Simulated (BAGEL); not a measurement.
**PBE0/def2-SVP (density fitting with qzvpp-jkfit) run of B3PH6 (SMILES BP(B)B)**

Aim: the energy change on altering one bond length of B3PH6 at PBE0/def2-SVP (density fitting with qzvpp-jkfit), from 2 runs. 

The results are computed with BAGEL 1.2.2.

1 further run of the same task is left out (set aside as unsound or not needed). Runs told in other sessions of the task aren't counted.

## 1. The structure to begin with

B3PH6 has 10 atoms, charge 0, and is taken as a singlet. As SMILES, `BP(B)B`. Geometry: relaxed at GFN2-xTB.

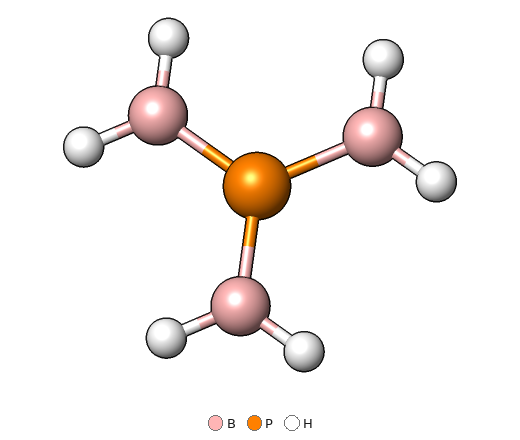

Viewed from a chosen angle; boron pink, phosphorus orange, hydrogen white.

## 2. The energy at PBE0/def2-SVP (density fitting with qzvpp-jkfit)

Input file input.json:

```json
{ "bagel" : [

{
  "title" : "molecule",
  "basis" : "svp",
  "df_basis" : "qzvpp-jkfit",
  "angstrom" : true,
  "geometry" : [
    { "atom" : "B", "xyz" : [   -1.723200,   -0.026900,   -0.590170 ] },
    { "atom" : "P", "xyz" : [    0.000460,   -0.001380,   -0.000500 ] },
    { "atom" : "B", "xyz" : [    1.269060,    0.914680,   -0.933440 ] },
    { "atom" : "B", "xyz" : [    0.453890,   -0.887210,    1.524840 ] },
    { "atom" : "H", "xyz" : [   -2.014710,    0.540090,   -1.570820 ] },
    { "atom" : "H", "xyz" : [   -2.539700,   -0.615390,    0.005320 ] },
    { "atom" : "H", "xyz" : [    2.376550,    0.934060,   -0.556470 ] },
    { "atom" : "H", "xyz" : [    0.978570,    1.482320,   -1.913510 ] },
    { "atom" : "H", "xyz" : [   -0.360010,   -1.472900,    2.126880 ] },
    { "atom" : "H", "xyz" : [    1.559090,   -0.867360,    1.907880 ] }
  ]
},
{ "title" : "ks", "xc_func" : "pbe0" },
{ "title" : "print", "file" : "orbitals.molden", "orbitals" : true }

]}
```

On the command line:

```console
BAGEL_NUM_THREADS=1 BAGEL input.json > input.out
```

Output:

```text
* using 1 threads per process

  ===============================================================
  ===============================================================

  *** Geometry ***

  { "atom" : "B", "xyz" : [     -3.256376,     -0.050834,     -1.115260 ] },
  { "atom" : "P", "xyz" : [      0.000869,     -0.002608,     -0.000945 ] },
  { "atom" : "B", "xyz" : [      2.398176,      1.728495,     -1.763946 ] },
  { "atom" : "B", "xyz" : [      0.857728,     -1.676584,      2.881530 ] },
  { "atom" : "H", "xyz" : [     -3.807250,      1.020622,     -2.968420 ] },
  { "atom" : "H", "xyz" : [     -4.799337,     -1.162919,      0.010053 ] },
  { "atom" : "H", "xyz" : [      4.491029,      1.765118,     -1.051576 ] },
  { "atom" : "H", "xyz" : [      1.849229,      2.801179,     -3.616010 ] },
  { "atom" : "H", "xyz" : [     -0.680320,     -2.783378,      4.019221 ] },
  { "atom" : "H", "xyz" : [      2.946253,     -1.639073,      3.605371 ] },

  Number of auxiliary basis functions:      461

  Since a DF basis is specified, we compute 2- and 3-index integrals:
    o Being stored without compression. Storage requirement is 0.030 GB

  Number of basis functions:       90
  Number of electrons      :       36

    * METHOD: MOLECULE                             0.53

  *** Kohn-Sham DFT ***

    * Removing 17904 points whose weight is below 1.00e-10
    * Grid points: 131156

  === Nuclear Repulsion ===
   120.5265896281

       - DIIS with orbital gradients will be used.

  === KS iteration (pbe0 / svp) ===
      0       -376.40477780          0.06628917           1.67
      1       -331.80796532          0.13316968           0.99
      2       -377.73558741          0.07424251           0.95
      3       -411.40064769          0.07424494           0.94
      4       -413.17983715          0.07348372           0.89
      5       -413.27749038          0.07489112           0.89
      6       -413.26129674          0.07486449           0.89
      7       -414.16080631          0.07210521           0.92
      8       -400.19955596          0.15887680           0.91
      9       -418.46890757          0.02959535           0.89
     10       -419.02790223          0.00568635           0.88
     11       -419.02739801          0.00595340           0.96
     12       -419.04877520          0.00049271           0.98
     13       -419.04894388          0.00011525           0.87
     14       -419.04894978          0.00006284           0.88
     15       -419.04895205          0.00001178           0.87
     16       -419.04895214          0.00000271           0.92
     17       -419.04895215          0.00000084           0.97
     18       -419.04895215          0.00000018           0.90
     19       -419.04895215          0.00000004           0.90
     20       -419.04895215          0.00000002           0.89
     21       -419.04895215          0.00000001           0.92
     22       -419.04895215          0.00000000           0.93
    * SCF iteration converged.

    * Permanent dipole moment:
           (    0.000635,    -0.000980,     0.000243) a.u.

    * METHOD: KS                                  23.90

    * METHOD: PRINT                                0.06

  ===============================================================
```

Wall time 25 s (1 thread of AMD EPYC, shared host); peak memory 0.52 GiB.

## 3. The distorted shape, same level

Input file input.json:

```json
{ "bagel" : [

{
  "title" : "molecule",
  "basis" : "svp",
  "df_basis" : "qzvpp-jkfit",
  "angstrom" : "true",
  "geometry" : [
    { "atom" : "B", "xyz" : [   -2.055481,   -0.032715,   -0.703272 ] },
    { "atom" : "P", "xyz" : [   -0.331821,   -0.007195,   -0.113602 ] },
    { "atom" : "B", "xyz" : [    0.936779,    0.908865,   -1.046542 ] },
    { "atom" : "B", "xyz" : [    0.121609,   -0.893025,    1.411738 ] },
    { "atom" : "H", "xyz" : [   -2.346991,    0.534275,   -1.683922 ] },
    { "atom" : "H", "xyz" : [   -2.871981,   -0.621205,   -0.107782 ] },
    { "atom" : "H", "xyz" : [    2.376550,    0.934060,   -0.556470 ] },
    { "atom" : "H", "xyz" : [    0.646289,    1.476505,   -2.026612 ] },
    { "atom" : "H", "xyz" : [   -0.692291,   -1.478715,    2.013778 ] },
    { "atom" : "H", "xyz" : [    1.226809,   -0.873175,    1.794778 ] }
  ]
},
{ "title" : "ks", "xc_func" : "pbe0", "charge" : 0 },
{ "title" : "print", "file" : "orbitals.molden", "orbitals" : "true" }

]}
```

On the command line:

```console
BAGEL_NUM_THREADS=1 BAGEL input.json > input.out
```

Output:

```text
* using 1 threads per process

  ===============================================================
  ===============================================================

  *** Geometry ***

  { "atom" : "B", "xyz" : [     -3.884296,     -0.061822,     -1.328991 ] },
  { "atom" : "P", "xyz" : [     -0.627051,     -0.013597,     -0.214677 ] },
  { "atom" : "B", "xyz" : [      1.770256,      1.717506,     -1.977678 ] },
  { "atom" : "B", "xyz" : [      0.229808,     -1.687573,      2.667798 ] },
  { "atom" : "H", "xyz" : [     -4.435170,      1.009633,     -3.182151 ] },
  { "atom" : "H", "xyz" : [     -5.427258,     -1.173907,     -0.203678 ] },
  { "atom" : "H", "xyz" : [      4.491029,      1.765118,     -1.051576 ] },
  { "atom" : "H", "xyz" : [      1.221309,      2.790190,     -3.829742 ] },
  { "atom" : "H", "xyz" : [     -1.308240,     -2.794366,      3.805489 ] },
  { "atom" : "H", "xyz" : [      2.318333,     -1.650062,      3.391639 ] },

  Number of auxiliary basis functions:      461

  Since a DF basis is specified, we compute 2- and 3-index integrals:
    o Being stored without compression. Storage requirement is 0.030 GB

  Number of basis functions:       90
  Number of electrons      :       36

    * METHOD: MOLECULE                             0.54

  *** Kohn-Sham DFT ***

    * Removing 17557 points whose weight is below 1.00e-10
    * Grid points: 131503

  === Nuclear Repulsion ===
   119.5733718208

       - DIIS with orbital gradients will be used.

  === KS iteration (pbe0 / svp) ===
      0       -376.51194576          0.06605128           1.46
      1       -331.50052789          0.13191220           1.00
      2       -377.79928127          0.07383954           0.91
      3       -410.99049607          0.07115759           0.91
      4       -413.34720903          0.07317508           0.91
      5       -413.54283658          0.07180177           0.89
      6       -413.68473869          0.07169332           0.88
      7       -414.51658142          0.06703115           0.93
      8       -399.91765521          0.15365582           0.90
      9       -418.56696773          0.02634460           0.89
     10       -418.98939587          0.00713389           0.90
     11       -418.99035278          0.00732567           0.88
     12       -419.02189333          0.00055795           0.89
     13       -419.02212432          0.00016593           0.88
     14       -419.02214205          0.00005919           0.91
     15       -419.02214423          0.00001958           0.93
     16       -419.02214445          0.00000287           0.90
     17       -419.02214446          0.00000127           0.89
     18       -419.02214446          0.00000062           0.91
     19       -419.02214446          0.00000020           0.94
     20       -419.02214446          0.00000004           0.96
     21       -419.02214446          0.00000004           0.92
     22       -419.02214446          0.00000001           0.90
    * SCF iteration converged.

    * Permanent dipole moment:
           (    0.197582,     0.038907,     0.011778) a.u.

    * METHOD: KS                                  23.64

    * METHOD: PRINT                                0.05

  ===============================================================
```

Wall time 25 s (1 thread of AMD EPYC, shared host); peak memory 0.52 GiB.

## 4. What came out

Level: PBE0/def2-SVP (density fitting with qzvpp-jkfit).

| quantity | value |
| --- | --- |
| first shape: total energy | -419.04895 Eh |
| first shape: dipole moment | 0.00 D |
| first shape: HOMO energy | -7.99 eV |
| first shape: LUMO energy | -2.39 eV |
| first shape: HOMO–LUMO gap | 5.60 eV |
| distorted shape: total energy | -419.02214 Eh |
| distorted shape: dipole moment | 0.51 D |
| distorted shape: HOMO energy | -8.09 eV |
| distorted shape: LUMO energy | -2.50 eV |
| distorted shape: HOMO–LUMO gap | 5.60 eV |
| energy change with the B3–H7 bond stretched from 1.170 to 1.521 Å | 0.729 eV |

What this shows: With the B3–H7 bond stretched from 1.170 to 1.521 Å the energy rises by 0.73 eV (70.4 kJ/mol). The first shape isn't relaxed at this level, so the change isn't measured from a minimum.
